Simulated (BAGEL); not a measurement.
# CH7NOSi (SMILES CO[SiH2]N): B3LYP/6-31G(d) (density fitting with cc-pvqz-jkfit, spherical functions)

Aim: the energy change on altering one bond length of CH7NOSi at B3LYP/6-31G* (density fitting with cc-pvqz-jkfit, spherical functions), from 2 runs. 

The results are computed with BAGEL 1.2.2.

2 further runs of the same task are left out: 2 that didn't finish.

### Step 1. Starting point

The species is CH7NOSi (11 atoms), meant as a singlet with charge 0. SMILES: `CO[SiH2]N`. Geometry: relaxed at PBE0-D4/def2-TZVP. This is one conformer, not always the lowest.

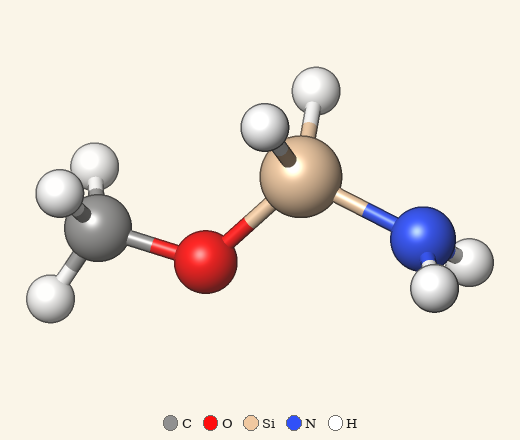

Viewed from a chosen angle; carbon grey, oxygen red, silicon light orange, nitrogen blue, hydrogen white.

### Step 2. The energy at B3LYP/6-31G(d) (density fitting with cc-pvqz-jkfit, spherical functions)

The input, job.json:

```json
{ "bagel" : [

{
  "title" : "molecule",
  "basis" : "6-31gs.json",
  "df_basis" : "cc-pvqz-jkfit",
  "angstrom" : true,
  "geometry" : [
    { "atom" : "C", "xyz" : [      -0.655300,       1.711900,       0.500200 ] },
    { "atom" : "O", "xyz" : [      -0.610600,       0.508700,      -0.227100 ] },
    { "atom" : "Si", "xyz" : [       0.533800,      -0.642700,       0.054300 ] },
    { "atom" : "N", "xyz" : [       0.344700,      -2.006900,      -0.943700 ] },
    { "atom" : "H", "xyz" : [       0.258400,       2.302900,       0.362300 ] },
    { "atom" : "H", "xyz" : [      -1.501500,       2.301200,       0.142400 ] },
    { "atom" : "H", "xyz" : [      -0.790700,       1.531800,       1.573800 ] },
    { "atom" : "H", "xyz" : [       0.421900,      -1.079900,       1.472300 ] },
    { "atom" : "H", "xyz" : [       1.874600,      -0.055000,      -0.212100 ] },
    { "atom" : "H", "xyz" : [      -0.403400,      -2.661100,      -0.783300 ] },
    { "atom" : "H", "xyz" : [       0.593600,      -1.968000,      -1.918400 ] }
  ]
},

{
  "title" : "ks",
  "xc_func" : "b3lyp",
  "charge" : 0
},

{
  "title" : "print",
  "file" : "orbitals.molden",
  "orbitals" : true
}

]}
```

The basis set 6-31G* is read from a file made from the Basis Set Exchange's data (not shown).

Started as:

```sh
$ BAGEL_NUM_THREADS=1 BAGEL job.json > job.out
```

The program printed:

```text
* using 1 threads per process

  ===============================================================
  ===============================================================

  *** Geometry ***

  { "atom" : "C", "xyz" : [     -1.238338,      3.235022,      0.945241 ] },
  { "atom" : "O", "xyz" : [     -1.153867,      0.961304,     -0.429157 ] },
  { "atom" : "Si", "xyz" : [      1.008736,     -1.214527,      0.102612 ] },
  { "atom" : "N", "xyz" : [      0.651389,     -3.792491,     -1.783335 ] },
  { "atom" : "H", "xyz" : [      0.488305,      4.351850,      0.684648 ] },
  { "atom" : "H", "xyz" : [     -2.837424,      4.348638,      0.269097 ] },
  { "atom" : "H", "xyz" : [     -1.494206,      2.894682,      2.974051 ] },
  { "atom" : "H", "xyz" : [      0.797275,     -2.040715,      2.782244 ] },
  { "atom" : "H", "xyz" : [      3.542481,     -0.103935,     -0.400811 ] },
  { "atom" : "H", "xyz" : [     -0.762316,     -5.028750,     -1.480222 ] },
  { "atom" : "H", "xyz" : [      1.121741,     -3.718981,     -3.625251 ] },

  Number of auxiliary basis functions:      823

  Since a DF basis is specified, we compute 2- and 3-index integrals:
    o Being stored without compression. Storage requirement is 0.036 GB

  Number of basis functions:       74
  Number of electrons      :       42

    * METHOD: MOLECULE                             0.85

  *** Kohn-Sham DFT ***

    * Removing 20271 points whose weight is below 1.00e-10
    * Grid points: 143695

  === Nuclear Repulsion ===
   180.9155862652

       - DIIS with orbital gradients will be used.

  === KS iteration (b3lyp / 6-31gs.json) ===
      0       -426.72277463          0.14812030           0.53
      1       -403.56804739          0.19666618           0.51
      2       -428.98011836          0.16534605           0.52
      3       -457.43485314          0.08472948           0.52
      4       -460.37248645          0.06211352           0.52
      5       -461.72175814          0.01511118           0.52
      6       -461.72975976          0.01662151           0.52
      7       -461.80803775          0.00747852           0.52
      8       -461.82532235          0.00358623           0.52
      9       -461.83034476          0.00045543           0.53
     10       -461.83041097          0.00018951           0.52
     11       -461.83042754          0.00000711           0.52
     12       -461.83042757          0.00000209           0.52
     13       -461.83042757          0.00000070           0.52
     14       -461.83042757          0.00000023           0.52
     15       -461.83042757          0.00000010           0.52
     16       -461.83042757          0.00000002           0.52
     17       -461.83042757          0.00000001           0.52
    * SCF iteration converged.

    * Permanent dipole moment:
           (    0.157799,    -0.001936,     0.128393) a.u.

    * METHOD: KS                                  10.23

    * METHOD: PRINT                                0.01

  ===============================================================
```

Run time: 11 s. Hardware: 1 thread of Arm Neoverse V1, shared host; peak memory 0.52 GiB.

### Step 3. The distorted shape, same level

The input, input.json:

```json
{ "bagel": [

{
  "title": "molecule",
  "basis": "6-31gs.json",
  "df_basis": "cc-pvqz-jkfit",
  "angstrom": true,
  "geometry": [
    { "atom": "C", "xyz": [   -0.779751,    1.692450,    0.987555 ] },
    { "atom": "O", "xyz": [   -0.735051,    0.489250,    0.260255 ] },
    { "atom": "Si", "xyz": [    0.409349,   -0.662150,    0.541655 ] },
    { "atom": "N", "xyz": [    0.220249,   -2.026350,   -0.456345 ] },
    { "atom": "H", "xyz": [    0.133949,    2.283450,    0.849655 ] },
    { "atom": "H", "xyz": [   -1.625951,    2.281750,    0.629755 ] },
    { "atom": "H", "xyz": [   -0.915151,    1.512350,    2.061155 ] },
    { "atom": "H", "xyz": [    0.297449,   -1.099350,    1.959655 ] },
    { "atom": "H", "xyz": [    1.750149,   -0.074450,    0.275255 ] },
    { "atom": "H", "xyz": [   -0.527851,   -2.680550,   -0.295945 ] },
    { "atom": "H", "xyz": [    0.593600,   -1.968000,   -1.918400 ] }
  ]
},
{ "title": "ks", "xc_func": "b3lyp" },
{ "title": "print", "file": "orbitals.molden", "orbitals": true }

]}
```

The basis set 6-31G* is read from a file made from the Basis Set Exchange's data (not shown).

Started as:

```sh
$ BAGEL_NUM_THREADS=1 BAGEL input.json > input.out
```

The program printed:

```text
* using 1 threads per process

  ===============================================================
  ===============================================================

  *** Geometry ***

  { "atom" : "C", "xyz" : [     -1.473516,      3.198267,      1.866208 ] },
  { "atom" : "O", "xyz" : [     -1.389045,      0.924549,      0.491811 ] },
  { "atom" : "Si", "xyz" : [      0.773557,     -1.251282,      1.023580 ] },
  { "atom" : "N", "xyz" : [      0.416210,     -3.829247,     -0.862367 ] },
  { "atom" : "H", "xyz" : [      0.253127,      4.315095,      1.605615 ] },
  { "atom" : "H", "xyz" : [     -3.072602,      4.311883,      1.190064 ] },
  { "atom" : "H", "xyz" : [     -1.729385,      2.857927,      3.895018 ] },
  { "atom" : "H", "xyz" : [      0.562097,     -2.077470,      3.703211 ] },
  { "atom" : "H", "xyz" : [      3.307302,     -0.140690,      0.520157 ] },
  { "atom" : "H", "xyz" : [     -0.997494,     -5.065505,     -0.559255 ] },
  { "atom" : "H", "xyz" : [      1.121741,     -3.718981,     -3.625251 ] },

  Number of auxiliary basis functions:      823

  Since a DF basis is specified, we compute 2- and 3-index integrals:
    o Being stored without compression. Storage requirement is 0.036 GB

  Number of basis functions:       74
  Number of electrons      :       42

    * METHOD: MOLECULE                             0.82

  *** Kohn-Sham DFT ***

    * Removing 19678 points whose weight is below 1.00e-10
    * Grid points: 144288

  === Nuclear Repulsion ===
   178.9544384219

       - DIIS with orbital gradients will be used.

  === KS iteration (b3lyp / 6-31gs.json) ===
      0       -426.42593001          0.14581188           0.54
      1       -402.42990896          0.19570642           0.52
      2       -428.00891673          0.16215338           0.52
      3       -456.48041424          0.09223517           0.53
      4       -458.20047355          0.07982967           0.53
      5       -459.65987946          0.05613146           0.53
      6       -461.65965320          0.01374473           0.52
      7       -461.70206228          0.01016317           0.51
      8       -461.73364620          0.00588454           0.52
      9       -461.74644589          0.00109472           0.52
     10       -461.74688715          0.00053262           0.52
     11       -461.74699839          0.00011020           0.53
     12       -461.74700133          0.00007366           0.53
     13       -461.74700321          0.00002311           0.52
     14       -461.74700344          0.00000257           0.52
     15       -461.74700344          0.00000218           0.53
     16       -461.74700344          0.00000035           0.54
     17       -461.74700344          0.00000021           0.54
     18       -461.74700344          0.00000004           0.54
     19       -461.74700344          0.00000004           0.53
     20       -461.74700344          0.00000001           0.53
     21       -461.74700344          0.00000000           0.54
    * SCF iteration converged.

    * Permanent dipole moment:
           (    0.154937,    -0.018191,     0.126241) a.u.

    * METHOD: KS                                  12.46

    * METHOD: PRINT                                0.01

  ===============================================================
```

Wall time 14 s (1 thread of Arm Neoverse V1, shared host); peak memory 0.52 GiB.

### Step 4. Summary of results

At B3LYP/6-31G* (density fitting with cc-pvqz-jkfit, spherical functions):

| quantity | value |
| --- | --- |
| first shape: total energy | -461.83043 Eh |
| first shape: dipole moment | 0.52 D |
| first shape: HOMO energy | -7.17 eV |
| first shape: LUMO energy | 1.30 eV |
| first shape: HOMO–LUMO gap | 8.48 eV |
| distorted shape: total energy | -461.74700 Eh |
| distorted shape: dipole moment | 0.51 D |
| distorted shape: HOMO energy | -7.04 eV |
| distorted shape: LUMO energy | -1.39 eV |
| distorted shape: HOMO–LUMO gap | 5.65 eV |
| energy change with the N4–H11 bond stretched from 1.007 to 1.510 Å | 2.270 eV |

**Reading.** With the N4–H11 bond stretched from 1.007 to 1.510 Å the energy rises by 2.27 eV (52 kcal/mol). The first shape isn't relaxed at this level, so the change isn't measured from a minimum.
